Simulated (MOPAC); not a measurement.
CH$_{2}$F$_{2}$O: frequency calculation (part 1 of 2)

- system: CH$_{2}$F$_{2}$O
- method: PM6-D3H4, closed shell, dispersion D3H4 (MOPAC 23.2.5)

The geometry was optimised with PM6-D3H4.

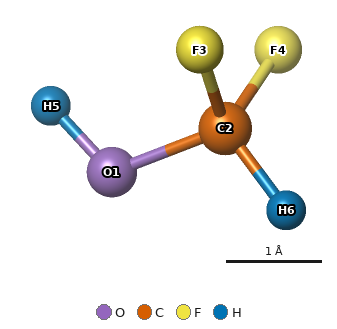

**Figure 1.** The structure as given in the input (ball-and-stick view, seen at a tilt; atoms are numbered from 1 in the order of the input). Bond lengths as drawn: C–F 1.35 Å, C–H 1.11 Å, C–O 1.38 Å and H–O 0.99 Å.

### The input (mol.mop)
```
PM6-D3H4 FORCE THERMO CHARGE=0 AUX(PRECISION=6) T=10M THREADS=1
CH2F2O frequencies

O      0.082404 1     0.969067 1    -0.445107 1
C      0.067137 1    -0.149490 1     0.354720 1
F      0.841809 1    -1.094862 1    -0.219702 1
F     -1.164045 1    -0.700988 1     0.292445 1
H     -0.185343 1     0.824356 1    -1.384728 1
H      0.383082 1     0.125479 1     1.380716 1
```

Machine: 1 thread of Arm Neoverse N1, 98 GiB of memory available, shared host.

Launched with:
```bash
mopac mol.mop
```

### What the program printed
```
MOPAC v23.2.5
PM6-D3H4 CALCULATION RESULTS

 *  PM6-D3H4   - CORRECT DISPERSION AND HYDROGEN BOND TERMS USING THE D3H4 METHOD
 *
 *
 *
 *                 CHARGE ON SYSTEM = 0
 *
 *
 *
 *  FORCE      - FORCE CALCULATION SPECIFIED
 *  THREADS=1  - MULTI-THREADING NOT USED
 *  AUX        - OUTPUT AUXILIARY INFORMATION
 *  THERMO     - THERMODYNAMIC QUANTITIES TO BE CALCULATED
PM6-D3H4 FORCE THERMO CHARGE=0 AUX(PRECISION=6) T=10M THREADS=1
 CH2F2O frequencies

   ATOM   CHEMICAL          X               Y               Z
  NUMBER   SYMBOL      (ANGSTROMS)     (ANGSTROMS)     (ANGSTROMS)

     1       O          0.08240400  *   0.96906700  *  -0.44510700  *
     2       C          0.06713700  *  -0.14949000  *   0.35472000  *
     3       F          0.84180900  *  -1.09486200  *  -0.21970200  *
     4       F         -1.16404500  *  -0.70098800  *   0.29244500  *
     5       H         -0.18534300  *   0.82435600  *  -1.38472800  *
     6       H          0.38308200  *   0.12547900  *   1.38071600  *

          CARTESIAN COORDINATES

    NO.       ATOM           X           Y           Z

     1         O          0.0824      0.9691     -0.4451
     2         C          0.0671     -0.1495      0.3547
     3         F          0.8418     -1.0949     -0.2197
     4         F         -1.1640     -0.7010      0.2924
     5         H         -0.1853      0.8244     -1.3847
     6         H          0.3831      0.1255      1.3807

           Empirical Formula: C H2 O F2  =     6 atoms

      MOLECULAR POINT GROUP   :   Cs

      RHF CALCULATION, NO. OF DOUBLY OCCUPIED LEVELS = 13

          HEAT OF FORMATION =    -163.275546 KCALS/MOLE

          CARTESIAN COORDINATE DERIVATIVES

   NUMBER  ATOM         X            Y            Z

     1       O     -0.009221    -0.019700    -0.006502
     2       C      0.004326     0.040087    -0.030803
     3       F      0.009601    -0.019347    -0.004516
     4       F     -0.005730     0.007678     0.018003
     5       H      0.003582     0.000387     0.009759
     6       H     -0.002557    -0.009106     0.014058

 DIPOLE           X         Y         Z       TOTAL
 POINT-CHG.    -0.083    -0.541     0.784     0.956
 HYBRID        -0.219     0.338    -0.488     0.632
 SUM           -0.302    -0.203     0.296     0.469

          GRADIENT NORM =   0.06624

          MOLECULAR WEIGHT =   68.02

          ROTATIONAL CONSTANTS IN CM(-1)

          A =    0.34893770   B =    0.33223570   C =    0.19421607

           PRINCIPAL MOMENTS OF INERTIA IN UNITS OF 10**(-40)*GRAM-CM**2

          A =       80.2228   B =       84.2557   C =      144.1320

          ORIENTATION OF MOLECULE IN FORCE CALCULATION

    NO.       ATOM         X         Y         Z

     1          O      -1.2686   -0.2306    0.3331
     2          C       0.1066   -0.2306    0.3331
     3          F       0.5329    1.0509    0.3331
     4          F       0.5327   -0.6818   -0.8663
     5          H      -1.6944    0.2772   -0.3993
     6          H       0.4762   -0.8253    1.1921

    FIRST DERIVATIVES WILL BE USED IN THE CALCULATION OF SECOND DERIVATIVES

          ESTIMATED TIME TO COMPLETE CALCULATION =        0.28 SECONDS

    FOR POINT-GROUP Cs   THERE ARE   2 UNIQUE SYMMETRY FUNCTIONS.

 STEP:   1 TIME =     0.00 SECS, INTEGRAL =      0.00 TIME LEFT:    599.99
 STEP:   2 TIME =     0.01 SECS, INTEGRAL =      0.01 TIME LEFT:    599.98
 STEP:   3 TIME =     0.00 SECS, INTEGRAL =      0.01 TIME LEFT:    599.98
 STEP:   4 TIME =     0.00 SECS, INTEGRAL =      0.01 TIME LEFT:    599.98
 STEP:   5 TIME =     0.01 SECS, INTEGRAL =      0.02 TIME LEFT:    599.98
 STEP:   6 TIME =     0.00 SECS, INTEGRAL =      0.02 TIME LEFT:    599.98
 STEP:   7 TIME =     0.01 SECS, INTEGRAL =      0.02 TIME LEFT:    599.97
 STEP:   8 TIME =     0.00 SECS, INTEGRAL =      0.02 TIME LEFT:    599.97
 STEP:   9 TIME =     0.00 SECS, INTEGRAL =      0.02 TIME LEFT:    599.97
 STEP:  10                       INTEGRAL =      0.02 TIME LEFT:    599.97
 STEP:  11                       INTEGRAL =      0.02 TIME LEFT:    599.97
 STEP:  12                       INTEGRAL =      0.02 TIME LEFT:    599.97
 STEP:  13 TIME =     0.01 SECS, INTEGRAL =      0.03 TIME LEFT:    599.96
 STEP:  14 TIME =     0.00 SECS, INTEGRAL =      0.03 TIME LEFT:    599.96
 STEP:  15 TIME =     0.01 SECS, INTEGRAL =      0.04 TIME LEFT:    599.95
 STEP:  16 TIME =     0.00 SECS, INTEGRAL =      0.04 TIME LEFT:    599.95
 STEP:  17 TIME =     0.00 SECS, INTEGRAL =      0.04 TIME LEFT:    599.95
 STEP:  18 TIME =     0.01 SECS, INTEGRAL =      0.05 TIME LEFT:    599.95

(To convert to Hartree/Bohr^2, multiply by (10^(-21) x N x a0^2)/(4.184 x 627.51) =  0.0642)

           FORCE MATRIX IN MILLIDYNES/ANGSTROM

                  O  1       C  2       F  3       F  4       H  5       H  6
 ------------------------------------------------------------------------------
     O    1   8.357759
     C    2   4.651961  13.718152
     F    3   1.257768   5.443636   7.535224
     F    4   1.259518   5.443227   1.567381   7.535224
     H    5   3.082867   1.008690   0.081451   0.081706   3.660072
     H    6   0.709781   3.129384   0.615669   0.615005   0.114638   4.055604

          HEAT OF FORMATION =    -163.275546 KCALS/MOLE

          ZERO POINT ENERGY      20.156 KCAL/MOL

           NORMAL COORDINATE ANALYSIS (Total motion = 1 Angstrom)

   Root No.       1         2         3         4         5         6         7         8

                 1 A"      2 A"      1 A'      2 A'      3 A'      3 A"      4 A'      4 A"

                 375.3     432.9     463.3     585.4    1026.5    1098.7    1140.4    1238.6

   x  O    1    0.0000   -0.0001   -0.1189    0.0622    0.1042    0.0000    0.0157    0.0000
   y  O    1   -0.0104    0.1819   -0.0460    0.0349    0.0164    0.0044    0.0111   -0.0049
   z  O    1   -0.0072    0.1260    0.0664   -0.0504   -0.0236    0.0030   -0.0160   -0.0033
   x  C    2    0.0000    0.0001   -0.1154    0.0583   -0.0254   -0.0000   -0.0228   -0.0002
   y  C    2   -0.0123   -0.0954   -0.0117   -0.0963    0.0249    0.0217    0.0552    0.2771
   z  C    2   -0.0085   -0.0661    0.0168    0.1391   -0.0360    0.0150   -0.0797    0.1919
   x  F    3   -0.0360   -0.1329    0.0964   -0.0542   -0.0183   -0.0111   -0.0137   -0.0366
   y  F    3   -0.0016   -0.0567   -0.0799   -0.0645   -0.0347   -0.0520   -0.0755   -0.1071
   z  F    3   -0.0167   -0.0000   -0.1098   -0.0769   -0.0037    0.0165    0.0047   -0.0082
   x  F    4    0.0360    0.1329    0.0962   -0.0542   -0.0182    0.0111   -0.0137    0.0367
   y  F    4   -0.0161   -0.0199    0.1310    0.0947    0.0156   -0.0028    0.0222   -0.0453
   z  F    4    0.0044   -0.0530    0.0362    0.0333    0.0312   -0.0545    0.0723   -0.0973
   x  H    5   -0.0004    0.0001   -0.1870    0.2933   -0.3365   -0.0000   -0.0519    0.0000
   y  H    5    0.6896   -0.1658   -0.0647    0.1063   -0.1478    0.0409   -0.0064   -0.0238
   z  H    5    0.4776   -0.1148    0.0933   -0.1534    0.2130    0.0284    0.0092   -0.0164
   x  H    6    0.0000    0.0001   -0.1810    0.0683   -0.3265   -0.0004    0.5918    0.0002
   y  H    6   -0.0446   -0.1414   -0.0275   -0.0810   -0.0496    0.6637    0.1774   -0.3298
   z  H    6   -0.0309   -0.0980    0.0395    0.1170    0.0713    0.4596   -0.2557   -0.2284

   Root No.       9        10        11        12

                 5 A'      6 A'      7 A'      8 A'

                1251.7    1327.2    2511.7    2647.7

   x  O    1   -0.1318    0.0315   -0.0262   -0.0047
   y  O    1    0.0027   -0.0299    0.0223    0.0023
   z  O    1   -0.0040    0.0432   -0.0322   -0.0034
   x  C    2    0.2862   -0.0285   -0.0072   -0.0220
   y  C    2    0.0575    0.0556    0.0021    0.0349
   z  C    2   -0.0827   -0.0803   -0.0030   -0.0504
   x  F    3   -0.0239   -0.0088    0.0005   -0.0001
   y  F    3   -0.0554   -0.0253    0.0001    0.0014
   z  F    3   -0.0020    0.0011   -0.0001   -0.0010
   x  F    4   -0.0240   -0.0088    0.0005   -0.0001
   y  F    4    0.0214    0.0078    0.0000    0.0004
   z  F    4    0.0511    0.0241   -0.0001   -0.0017
   x  H    5   -0.1543    0.4437    0.4997    0.0324
   y  H    5   -0.0319    0.1463   -0.4145   -0.0215
   z  H    5    0.0459   -0.2109    0.5989    0.0311
   x  H    6   -0.2629   -0.2707   -0.0189    0.3096
   y  H    6   -0.0547   -0.0052    0.0327   -0.4660
   z  H    6    0.0786    0.0073   -0.0472    0.6731

           MASS-WEIGHTED COORDINATE ANALYSIS (NORMAL COORDINATES)

   Root No.       1         2         3         4         5         6         7         8

                 1 A"      2 A"      1 A'      2 A'      3 A'      3 A"      4 A'      4 A"

                 375.3     432.9     463.3     585.4    1026.5    1098.7    1140.4    1238.6

   x  O    1    0.0000   -0.0003   -0.3721    0.2320    0.5502    0.0000    0.0700    0.0000
   y  O    1   -0.0471    0.5410   -0.1442    0.1301    0.0864    0.0196    0.0493   -0.0137
   z  O    1   -0.0327    0.3747    0.2078   -0.1881   -0.1245    0.0137   -0.0714   -0.0094
   x  C    2    0.0000    0.0001   -0.3130    0.1886   -0.1163   -0.0000   -0.0880   -0.0004
   y  C    2   -0.0482   -0.2459   -0.0318   -0.3115    0.1141    0.0847    0.2129    0.6762
   z  C    2   -0.0334   -0.1703    0.0457    0.4500   -0.1648    0.0586   -0.3075    0.4683
   x  F    3   -0.1778   -0.4306    0.3287   -0.2205   -0.1051   -0.0547   -0.0666   -0.1123
   y  F    3   -0.0079   -0.1837   -0.2725   -0.2624   -0.1997   -0.2554   -0.3662   -0.3285
   z  F    3   -0.0823   -0.0002   -0.3747   -0.3129   -0.0211    0.0812    0.0228   -0.0251
   x  F    4    0.1778    0.4308    0.3283   -0.2204   -0.1050    0.0548   -0.0667    0.1126
   y  F    4   -0.0798   -0.0644    0.4467    0.3853    0.0900   -0.0137    0.1076   -0.1389
   z  F    4    0.0217   -0.1717    0.1236    0.1356    0.1796   -0.2677    0.3507   -0.2987
   x  H    5   -0.0005    0.0001   -0.1469    0.2748   -0.4461   -0.0000   -0.0580    0.0000
   y  H    5    0.7853   -0.1237   -0.0509    0.0996   -0.1959    0.0463   -0.0072   -0.0168
   z  H    5    0.5439   -0.0857    0.0733   -0.1437    0.2825    0.0321    0.0103   -0.0116
   x  H    6    0.0000    0.0001   -0.1422    0.0640   -0.4329   -0.0004    0.6614    0.0002
   y  H    6   -0.0508   -0.1056   -0.0216   -0.0759   -0.0657    0.7516    0.1983   -0.2331
   z  H    6   -0.0352   -0.0731    0.0311    0.1096    0.0946    0.5205   -0.2858   -0.1615

   Root No.       9        10        11        12

                 5 A'      6 A'      7 A'      8 A'

                1251.7    1327.2    2511.7    2647.7

   x  O    1   -0.4130    0.1697   -0.1152   -0.0208
   y  O    1    0.0085   -0.1614    0.0981    0.0102
   z  O    1   -0.0126    0.2329   -0.1418   -0.0148
   x  C    2    0.7773   -0.1332   -0.0274   -0.0840
   y  C    2    0.1560    0.2598    0.0079    0.1331
   z  C    2   -0.2247   -0.3753   -0.0114   -0.1923
   x  F    3   -0.0816   -0.0519    0.0026   -0.0005
   y  F    3   -0.1892   -0.1484    0.0006    0.0068
   z  F    3   -0.0069    0.0067   -0.0005   -0.0047
   x  F    4   -0.0818   -0.0518    0.0026   -0.0005
   y  F    4    0.0730    0.0459    0.0002    0.0020
   z  F    4    0.1746    0.1414   -0.0007   -0.0080
   x  H    5   -0.1214    0.6003    0.5519    0.0358
   y  H    5   -0.0251    0.1980   -0.4578   -0.0238
   z  H    5    0.0361   -0.2854    0.6614    0.0344
   x  H    6   -0.2068   -0.3663   -0.0209    0.3420
   y  H    6   -0.0430   -0.0070    0.0361   -0.5146
   z  H    6    0.0619    0.0099   -0.0521    0.7433

          DESCRIPTION OF VIBRATIONS

 VIBRATION          1    1A"         ATOM PAIR     ENERGY CONTRIBUTION    RADIAL
 FREQUENCY           375.33         O 1 -- H 5         +80.7% ( 95.4%)      0.0%
 TRANSITION DIPOLE   0.9510         F 3 -- F 4          +5.8% ( 25.6%)      0.0%
 TRAVEL (Ang.)       0.4478         C 2 -- H 6          +4.0% ( 21.1%)      0.0%
 REDUCED MASS        0.8958         C 2 -- F 4          +3.7% ( 20.3%)      0.9%
 EFFECTIVE MASS      1.9422
 FORCE CONSTANT      0.0744

 VIBRATION          2    2A"         ATOM PAIR     ENERGY CONTRIBUTION    RADIAL
 FREQUENCY           432.89         O 1 -- C 2         +25.1% ( 90.3%)      0.0%
 TRANSITION DIPOLE   1.8192         F 3 -- F 4         +22.4% ( 85.2%)      0.0%
 TRAVEL (Ang.)       0.1779         C 2 -- H 6         +15.8% ( 71.6%)      0.0%
 REDUCED MASS        4.9226         C 2 -- F 4         +14.8% ( 69.2%)      2.7%
 EFFECTIVE MASS     17.4304         C 2 -- F 3         +14.8% ( 69.2%)      2.7%
 FORCE CONSTANT      0.5435

 VIBRATION          3    1A'         ATOM PAIR     ENERGY CONTRIBUTION    RADIAL
 FREQUENCY           463.27         C 2 -- F 3         +19.0% ( 82.9%)      0.1%
 TRANSITION DIPOLE   1.0026         C 2 -- F 4         +19.0% ( 82.9%)      0.1%
 TRAVEL (Ang.)       0.1753         F 3 -- F 4         +18.6% ( 81.9%)    100.0%
 REDUCED MASS        4.7351         O 1 -- H 5         +15.2% ( 74.2%)      3.3%
 EFFECTIVE MASS     18.5555         C 2 -- H 6         +14.8% ( 73.0%)      5.5%
 FORCE CONSTANT      0.5988         O 1 -- C 2         +13.4% ( 69.6%)      8.2%

 VIBRATION          4    2A'         ATOM PAIR     ENERGY CONTRIBUTION    RADIAL
 FREQUENCY           585.40         O 1 -- C 2         +23.6% (113.1%)      0.3%
 TRANSITION DIPOLE   0.9794         C 2 -- F 4         +21.5% (108.0%)      0.9%
 TRAVEL (Ang.)       0.1867         C 2 -- F 3         +21.5% (108.0%)      0.9%
 REDUCED MASS        3.3040         C 2 -- H 6         +15.6% ( 92.0%)     99.8%
 EFFECTIVE MASS     18.4896         F 3 -- F 4         +11.1% ( 77.6%)    100.0%
 FORCE CONSTANT      0.6671

 VIBRATION          5    3A'         ATOM PAIR     ENERGY CONTRIBUTION    RADIAL
 FREQUENCY          1026.52         O 1 -- H 5         +41.7% ( 80.8%)      0.0%
 TRANSITION DIPOLE   0.7670         O 1 -- C 2         +21.8% ( 58.3%)     99.5%
 TRAVEL (Ang.)       0.1824         C 2 -- H 6         +17.3% ( 52.1%)     18.4%
 REDUCED MASS        1.9744         C 2 -- F 4          +7.3% ( 33.8%)     72.6%
 EFFECTIVE MASS      8.3819
 FORCE CONSTANT      1.2258

 VIBRATION          6    3A"         ATOM PAIR     ENERGY CONTRIBUTION    RADIAL
 FREQUENCY          1098.69         C 2 -- H 6         +78.7% ( 87.1%)      0.0%
 TRANSITION DIPOLE   0.3319         C 2 -- F 4          +6.8% ( 25.6%)     97.0%
 TRAVEL (Ang.)       0.2585         C 2 -- F 3          +6.8% ( 25.6%)     97.0%
 REDUCED MASS        0.9186         F 3 -- F 4          +6.7% ( 25.5%)      0.0%
 EFFECTIVE MASS      3.1948
 FORCE CONSTANT      0.6533
```

Time and hardware: the MOPAC run behind this (6 atoms in its input) needed 0.08 s of wall time on one thread of Arm Neoverse N1. The machine was shared with other jobs, which can slow a run.
